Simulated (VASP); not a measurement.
# Ge under a change of volume

Wanted: the response of Ge to a change of volume, as a table, with a fit that predicts a row left out.

Main program and level: VASP 6.6.1; PBEsol; plane waves and PAW (Ge_d), in the first sound run; inputs show where later runs differ.

**1. Set-up**

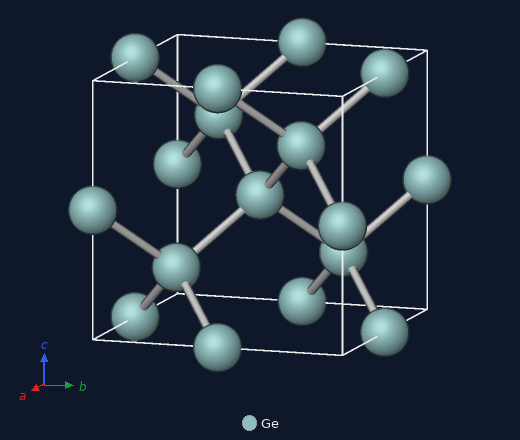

Start, viewed slightly off an axis; germanium teal. This picture shows the conventional cell, with its axes. Some periodic images of atoms are drawn too.

**2. Relax the crystal, PBEsol**

The series starts from the cell that this level prefers, so that zero strain is near zero stress.

Level: PBEsol; plane waves and PAW (Ge_d).

INCAR

```
SYSTEM = Ge
PREC = Accurate
ENCUT = 470
EDIFF = 1E-07
NELM = 120
ISMEAR = 0
SIGMA = 0.02
LREAL = .FALSE.
ALGO = Normal
GGA = PS
NBANDS = 20
LASPH = .TRUE.
LORBIT = 11
LWAVE = .FALSE.
LCHARG = .FALSE.
KPAR = 16
IBRION = 2
NSW = 40
ISIF = 3
EDIFFG = -0.005
POTIM = 0.4
```

POSCAR

```
Ge
1.0
    0.0000000000      2.8290000000      2.8290000000
    2.8290000000      0.0000000000      2.8290000000
    2.8290000000      2.8290000000      0.0000000000
Ge
2
Direct
    0.0000000000      0.0000000000      0.0000000000
    0.2500000000      0.2500000000      0.2500000000
```

KPOINTS

```
Automatic mesh
0
Gamma
9 9 9
0 0 0
```

PAW data sets: Ge_d (PBE family, release 64).

On the command line:

```bash
mpirun -np 16 vasp_std
```

The log of the run:

```text
[banner, memory and clock lines left out]
running   16 mpi-ranks, on    1 nodes
[...]
|                                                                             |
|           W    W    AA    RRRRR   N    N  II  N    N   GGGG   !!!           |
|           W    W   A  A   R    R  NN   N  II  NN   N  G    G  !!!           |
|           W    W  A    A  R    R  N N  N  II  N N  N  G       !!!           |
|           W WW W  AAAAAA  RRRRR   N  N N  II  N  N N  G  GGG   !            |
|           WW  WW  A    A  R   R   N   NN  II  N   NN  G    G                |
|           W    W  A    A  R    R  N    N  II  N    N   GGGG   !!!           |
|                                                                             |
|     For optimal performance we recommend to set                             |
|       NCORE = 2 up to number-of-cores-per-socket                            |
|     NCORE specifies how many cores store one orbital (NPAR=cpu/NCORE).      |
|     This setting can greatly improve the performance of VASP for DFT.       |
[...]
DAV:  12    -0.986720076845E+01    0.32590E-06   -0.11601E-06  1832   0.202E-02    0.292E-04
DAV:  13    -0.986720072505E+01    0.43401E-07   -0.25219E-08   972   0.191E-03
   1 F= -.98672007E+01 E0= -.98671766E+01  d E =-.986720E+01
[...]
N       E                     dE             d eps       ncg     rms          rms(c)
DAV:   1    -0.987787164621E+01   -0.10671E-01   -0.13955E-01  1916   0.728E+00    0.599E-01
DAV:   2    -0.987012960994E+01    0.77420E-02   -0.10020E-02  1828   0.195E+00    0.297E-01
DAV:   3    -0.986767341153E+01    0.24562E-02   -0.38716E-03  1868   0.106E+00    0.698E-02
DAV:   4    -0.986749086421E+01    0.18255E-03   -0.46365E-04  1808   0.414E-01    0.149E-02
DAV:   5    -0.986748796901E+01    0.28952E-05   -0.30941E-05  1652   0.104E-01    0.107E-02
DAV:   6    -0.986748735535E+01    0.61366E-06   -0.18381E-06  1796   0.239E-02    0.613E-04
DAV:   7    -0.986748727221E+01    0.83139E-07   -0.95221E-08   964   0.523E-03
   2 F= -.98674873E+01 E0= -.98674661E+01  d E =-.286547E-03
 trial-energy change:   -0.000287  1 .order   -0.000299   -0.000583   -0.000016
 step:   1.0321(harm=  1.0277)  dis= 0.00000  next Energy=    -9.867488 (dE=-0.287E-03)
 reached required accuracy - stopping structural energy minimisation
```

It took 9.4 s on 16 MPI ranks of AMD EPYC 7R43, shared host; peak memory 2.4 GiB; 95 s of CPU time.

Lines that name or quote the potential files are left out of all logs, and their timing lines are given in words.

Parts of OUTCAR (step 2):

```text
  Total        0.0027004      0.0027004      0.0027004      0.0000000      0.0000000      0.0000000
  in kB        0.0949943      0.0949943      0.0949943      0.0000000      0.0000000      0.0000000
  external PRESSURE =       0.0949943 kB  Pullay stress =       0.0000000 kB

 POSITION                                       TOTAL-FORCE (eV/Angst)
 -----------------------------------------------------------------------------------
      2.83448      0.00000      2.83448         0.000000      0.000000      0.000000
      1.41724      1.41724      1.41724        -0.000000     -0.000000     -0.000000
 -----------------------------------------------------------------------------------
    total drift:                                0.000000      0.000000      0.000000

  FREE ENERGIE OF THE ION-ELECTRON SYSTEM (eV)
  ---------------------------------------------------
  free  energy   TOTEN  =        -9.8674872722 eV

  energy  without entropy=       -9.8674449503  energy(sigma->0) =       -9.86746611

 reached required accuracy - stopping structural energy minimisation

[... 3 further parts left out ...]
[key lines of the parts left out:]
E-fermi :   4.8111
```

Read from the output:

* energy(sigma→0) of the program: -9.8675 eV
* stress, compression positive: xx, yy, zz 0.01, 0.01, 0.01 GPa
* volume: 45.546 Å³
* ionic steps: 2

**3. Relax at fixed volume, PBEsol**

One member in full: the volume is scaled by 0.94, and the cell is held.

Level: PBEsol; plane waves and PAW (Ge_d).

Edit INCAR of step 2 so:

```diff
@@ -15,7 +15,8 @@
 LCHARG = .FALSE.
-KPAR = 16
+KPAR = 4
 IBRION = 2
 NSW = 40
-ISIF = 3
-EDIFFG = -0.005
+ISIF = 2
+EDIFFG = -0.004
 POTIM = 0.4
+MAXMIX = 40
```

POSCAR

```
Ge
1.0
    0.0000000000      2.7766146342      2.7766146342
    2.7766146342      0.0000000000      2.7766146342
    2.7766146342      2.7766146342      0.0000000000
Ge
2
Direct
    0.0000000000      0.0000000000      0.0000000000
    0.2500000000      0.2500000000      0.2500000000
```

KPOINTS is that of step 2.

On the command line:

```bash
mpirun -np 4 vasp_std
```

The log of the run:

```text
[banner, memory and clock lines left out]
running    4 mpi-ranks, on    1 nodes
[...]
[... a notice as in an earlier step ...]

 LDA part: xc-table for (Slater+PW92), standard interpolation
 POSCAR, INCAR and KPOINTS ok, starting setup
[...]
entering main loop
       N       E                     dE             d eps       ncg     rms          rms(c)
DAV:   1     0.178394790898E+03    0.17839E+03   -0.14062E+04  1472   0.368E+03
DAV:   2     0.147794467055E+02   -0.16362E+03   -0.15948E+03  1404   0.583E+02
DAV:   3    -0.924403998351E+01   -0.24023E+02   -0.23864E+02  1568   0.141E+02
DAV:   4    -0.999256793423E+01   -0.74853E+00   -0.74776E+00  1568   0.297E+01
[...]
DAV:  11    -0.982596971264E+01   -0.12303E-05   -0.22345E-06  1840   0.168E-02    0.106E-03
DAV:  12    -0.982596947791E+01    0.23473E-06   -0.27369E-07  1344   0.997E-03    0.434E-04
DAV:  13    -0.982596942650E+01    0.51410E-07   -0.26754E-08   936   0.141E-03
   1 F= -.98259694E+01 E0= -.98259694E+01  d E =-.982597E+01
[...]
reached required accuracy - stopping structural energy minimisation
```

It took 10 s on 4 MPI ranks; peak memory 0.49 GiB; 26 s of CPU time.

OUTCAR, selected parts (step 3):

```text
  Total        1.2840517      1.2840517      1.2840517      0.0000000      0.0000000      0.0000000
  in kB       48.0525330     48.0525330     48.0525330      0.0000000      0.0000000      0.0000000
  external PRESSURE =      48.0525330 kB  Pullay stress =       0.0000000 kB

 POSITION                                       TOTAL-FORCE (eV/Angst)
 -----------------------------------------------------------------------------------
      0.00000      0.00000      0.00000        -0.000000     -0.000000     -0.000000
      1.38831      1.38831      1.38831         0.000000      0.000000      0.000000
 -----------------------------------------------------------------------------------
    total drift:                                0.000000      0.000000      0.000000

  FREE ENERGIE OF THE ION-ELECTRON SYSTEM (eV)
  ---------------------------------------------------
  free  energy   TOTEN  =        -9.8259694265 eV

  energy  without entropy=       -9.8259694265  energy(sigma->0) =       -9.82596943

[... 2 parts as in an earlier step ...]

[... 2 further parts left out ...]
[key lines of the parts left out:]
E-fermi :   5.5907
```

Read from the output:

```
energy(sigma→0) of the program : -9.8260 eV
stress, compression positive   : xx, yy, zz 4.81, 4.81, 4.81 GPa
ionic steps                    : 1
```

**4. Band edges, TB-mBJ with spin-orbit coupling**

Short lines in KPOINTS_OPT sample the zone centre along and across the axis, for masses, and the other valleys.

Level: TB-mBJ, spin-orbit coupling; plane waves and PAW (Ge_d).

INCAR

```
SYSTEM = Ge
PREC = Accurate
ENCUT = 470
EDIFF = 1E-06
NELM = 150
ISMEAR = 0
SIGMA = 0.02
LREAL = .FALSE.
ALGO = Normal
METAGGA = MBJ
LASPH = .TRUE.
LNONCOLLINEAR = .TRUE.
MAGMOM = 0 0 0 0 0 0
NBANDS = 38
GGA_COMPAT = .FALSE.
LSORBIT = .TRUE.
LWAVE = .FALSE.
LCHARG = .FALSE.
KPAR = 4
```

POSCAR is that of step 3.

KPOINTS

```
Automatic mesh
0
Gamma
7 7 7
0 0 0
```

KPOINTS_OPT

```
Line mode
6
Line-mode
Reciprocal
  0.00000000   0.00000000   0.00000000
  0.02209560   0.02209560   0.00000000

  0.00000000   0.00000000   0.00000000
  0.00000000  -0.02209560  -0.02209560

  0.31000000   0.31000000   0.00000000
  0.50000000   0.50000000   0.00000000

  0.00000000   0.31000000   0.31000000
  0.00000000   0.50000000   0.50000000

  0.45000000   0.45000000   0.45000000
  0.50000000   0.50000000   0.50000000

  0.45000000   0.00000000   0.00000000
  0.50000000   0.00000000   0.00000000

  0.42500000   0.42500000   0.00000000
  0.42500000   0.44709560   0.02209560

  0.50000000   0.50000000   0.50000000
  0.48437605   0.51562395   0.50000000
```

On the command line:

```bash
mpirun -np 4 vasp_ncl
```

The log of the run:

```text
[banner, memory and clock lines left out]
running    4 mpi-ranks, on    1 nodes
[...]
[... a notice as in an earlier step ...]

 LDA part: xc-table for (None), standard interpolation
 POSCAR, INCAR and KPOINTS ok, starting setup
[...]
entering main loop
       N       E                     dE             d eps       ncg     rms          rms(c)
DAV:   1     0.474377128716E+03    0.47438E+03   -0.12707E+04  1844   0.382E+03
DAV:   2     0.262082059741E+03   -0.21230E+03   -0.20503E+03  1520   0.799E+02
DAV:   3     0.221531942768E+03   -0.40550E+02   -0.40088E+02  1656   0.195E+02
DAV:   4     0.219370783949E+03   -0.21612E+01   -0.21560E+01  1838   0.537E+01
[...]
DAV:  35     0.219572008467E+03   -0.17943E-05   -0.72670E-12   760   0.134E-05    0.187E-06
DAV:  36     0.219572007362E+03   -0.11042E-05   -0.48473E-12   760   0.856E-06    0.819E-07
DAV:  37     0.219572007158E+03   -0.20423E-06    0.12401E-13   760   0.721E-06
   1 F= 0.21957201E+03 E0= 0.21957201E+03  d E =-.117628E-13  mag=     0.0000     0.0000     0.0000
 Start KPOINTS_OPT (optional k-point list driver)
k-point batch [1-20\48]
       N       E                     dE             ncg
DAV:   1    -0.257855461676E+04   -0.89369E+04     1848
DAV:   2    -0.670317391729E+04   -0.41246E+04     1520
DAV:   3    -0.751121230011E+04   -0.80804E+03     1752
DAV:   4    -0.755450358916E+04   -0.43291E+02     1768
[...]
DAV:   8    -0.755549594227E+04   -0.54021E-04     1960
DAV:   9    -0.755549594460E+04   -0.23251E-05     1214
DAV:  10    -0.755549594471E+04   -0.11346E-06      942
[...]
k-point batch [41-48\48]
       N       E                     dE             ncg
DAV:   1     0.870948899694E+04   -0.74569E+04      716
DAV:   2     0.700884752470E+04   -0.17006E+04      608
DAV:   3     0.669286079906E+04   -0.31599E+03      638
DAV:   4     0.667588061614E+04   -0.16980E+02      704
[...]
DAV:   8     0.667541302385E+04   -0.34619E-04      744
DAV:   9     0.667541302164E+04   -0.22053E-05      568
DAV:  10     0.667541302153E+04   -0.11308E-06      480
```

Wall time 2.7 min (4 MPI ranks); peak memory 1.1 GiB.

From OUTCAR (step 4):

```text
  LATTYP: Found a face centered cubic cell.
 ALAT       =     5.5532292684

 Subroutine GETGRP returns: Found 48 space group operations
 (whereof 24 operations were pure point group operations)

The static configuration has the point symmetry T_d .
 The point group associated with its full space group is O_h .

 Found     20 irreducible k-points:

   k-points           NKPTS =     20   k-points in BZ     NKDIM =     20   number of bands    NBANDS=     38

   dimension x,y,z NGX =    28 NGY =   28 NGZ =   28
   dimension x,y,z NGXF=    56 NGYF=   56 NGZF=   56

   ENCUT  =  470.0 eV  34.54 Ry    5.88 a.u.   6.94  6.94  6.94*2*pi/ulx,y,z

   NELECT =      28.0000    total number of electrons

 E-fermi :   5.7960

 k-point     1 :       0.0000    0.0000    0.0000
  band No.  band energies     occupation
    ...
     24       5.4167      1.00000
     25       5.7012      1.00000
     26       5.7012      1.00000
     27       5.7012      1.00000
     28       5.7012      1.00000
     29       6.9020      0.00000
     30       6.9020      0.00000
     31       8.2990      0.00000
     32       8.2990      0.00000
     33       8.5011      0.00000
    ...

 k-point     2 :       0.1429    0.0000    0.0000
  band No.  band energies     occupation
    ...
     24       3.1464      1.00000
     25       5.0919      1.00000
     26       5.0919      1.00000
     27       5.2752      1.00000
     28       5.2752      1.00000
     29       7.3828      0.00000
     30       7.3828      0.00000
     31       8.9411      0.00000
     32       8.9411      0.00000
     33       9.0772      0.00000
    ...

  Total     -211.1579440   -211.1579440   -211.1579440      0.0000000      0.0000000      0.0000000
  in kB    -7902.0757160  -7902.0757160  -7902.0757160      0.0000000      0.0000000      0.0000000
  external PRESSURE =   -7902.0757160 kB  Pullay stress =       0.0000000 kB

 POSITION                                       TOTAL-FORCE (eV/Angst)
 -----------------------------------------------------------------------------------
      0.00000      0.00000      0.00000         0.000000     -0.000000      0.000000
      1.38831      1.38831      1.38831        -0.000000      0.000000     -0.000000
 -----------------------------------------------------------------------------------
    total drift:                                0.000000      0.000000      0.000000

  FREE ENERGIE OF THE ION-ELECTRON SYSTEM (eV)
  ---------------------------------------------------
  free  energy   TOTEN  =       219.5720071582 eV

  energy  without entropy=      219.5720071582  energy(sigma->0) =      219.57200716

 Spin-Orbit-Coupling matrix elements
 Ion:    1  E_soc:     -0.0171455
 Ion:    2  E_soc:     -0.0171455

[... 1 part as in an earlier step ...]

[... 7 further parts left out ...]
```

**5. Band edges, r2SCAN**

Short lines in KPOINTS_OPT sample the zone centre along and across the axis, for masses, and the other valleys.

Level: r2SCAN; plane waves and PAW (Ge_d).

INCAR

```
SYSTEM = Ge
PREC = Accurate
ENCUT = 470
EDIFF = 1E-06
NELM = 100
ISMEAR = 0
SIGMA = 0.02
LREAL = .FALSE.
ALGO = Normal
METAGGA = R2SCAN
LASPH = .TRUE.
NBANDS = 19
LWAVE = .FALSE.
LCHARG = .FALSE.
KPAR = 4
```

POSCAR is that of step 4.

KPOINTS is that of step 4.

KPOINTS_OPT is that of step 4.

On the command line:

```bash
mpirun -np 4 vasp_std
```

The log of the run:

```text
[... set-up lines as in an earlier step ...]
 entering main loop
       N       E                     dE             d eps       ncg     rms          rms(c)
DAV:   1     0.152683522445E+03    0.15268E+03   -0.15069E+04   807   0.396E+03
DAV:   2    -0.814604200192E+01   -0.16083E+03   -0.15726E+03   760   0.581E+02
DAV:   3    -0.297143415753E+02   -0.21568E+02   -0.21389E+02   832   0.144E+02
DAV:   4    -0.303497952953E+02   -0.63545E+00   -0.63483E+00   863   0.289E+01
[...]
DAV:  12    -0.276773632280E+02   -0.51632E-05   -0.26062E-05   939   0.876E-02    0.364E-03
DAV:  13    -0.276773651787E+02   -0.19507E-05   -0.23983E-06   607   0.313E-02    0.215E-03
DAV:  14    -0.276773647590E+02    0.41972E-06   -0.12625E-06   398   0.219E-02
   1 F= -.27677365E+02 E0= -.27677365E+02  d E =-.113405E-20
 Start KPOINTS_OPT (optional k-point list driver)
k-point batch [1-20\48]
       N       E                     dE             ncg
DAV:   1    -0.425464497345E+04   -0.11563E+05      811
DAV:   2    -0.741302643468E+04   -0.31584E+04      760
DAV:   3    -0.787225816300E+04   -0.45923E+03      868
DAV:   4    -0.788854961181E+04   -0.16291E+02      826
DAV:   5    -0.788880670767E+04   -0.25710E+00      816
DAV:   6    -0.788881405654E+04   -0.73489E-02      820
DAV:   7    -0.788881441960E+04   -0.36306E-03      923
DAV:   8    -0.788881442882E+04   -0.92195E-05      708
DAV:   9    -0.788881442927E+04   -0.44534E-06      425
[...]
k-point batch [41-48\48]
       N       E                     dE             ncg
DAV:   1     0.889104614090E+04   -0.86864E+04      321
DAV:   2     0.765816772957E+04   -0.12329E+04      304
DAV:   3     0.748700544596E+04   -0.17116E+03      334
DAV:   4     0.748202145809E+04   -0.49840E+01      352
DAV:   5     0.748193427868E+04   -0.87179E-01      345
DAV:   6     0.748193172371E+04   -0.25550E-02      349
DAV:   7     0.748193160124E+04   -0.12247E-03      386
DAV:   8     0.748193159745E+04   -0.37913E-05      312
DAV:   9     0.748193159727E+04   -0.17452E-06      221
```

Elapsed: 51 s, on 4 MPI ranks; peak memory 0.5 GiB; 2.3 min of CPU time.

From OUTCAR (step 5):

```text
  Total        1.3723521      1.3723521      1.3723521     -0.0000000      0.0000000     -0.0000000
  in kB       51.3569608     51.3569608     51.3569608     -0.0000000      0.0000000     -0.0000000
  external PRESSURE =      51.3569608 kB  Pullay stress =       0.0000000 kB

  FREE ENERGIE OF THE ION-ELECTRON SYSTEM (eV)
  ---------------------------------------------------
  free  energy   TOTEN  =       -27.6773647590 eV

  energy  without entropy=      -27.6773647590  energy(sigma->0) =      -27.67736476

[... 2 parts as in an earlier step ...]

[... 2 further parts left out ...]
[key lines of the parts left out:]
E-fermi :   5.4979
```

This run gave:

| Quantity | Value |
| --- | --- |
| energy(sigma→0) of the program | -27.6774 eV |
| stress, compression positive | xx, yy, zz 5.14, 5.14, 5.14 GPa |

The run ends at a pressure of 5.14 GPa.

(Continued in part 2 of 2.)

[Lines on the potential files, build, host, timing and source positions are cut from VASP's logs without a mark.]

[Logs are printed without paths, hosts, clocks, repeated set-up lines and the standing remarks that a program may print on its own settings, such as how far it seeks lower states.]

[Hosts, paths, dates, database ids (printed as entryN), source tags and the programs' standing remarks are cut or masked in the printed files.]

[In band tables of VASP the shares of atoms and orbitals are scaled to a sum of 1 inside the atoms' spheres.]
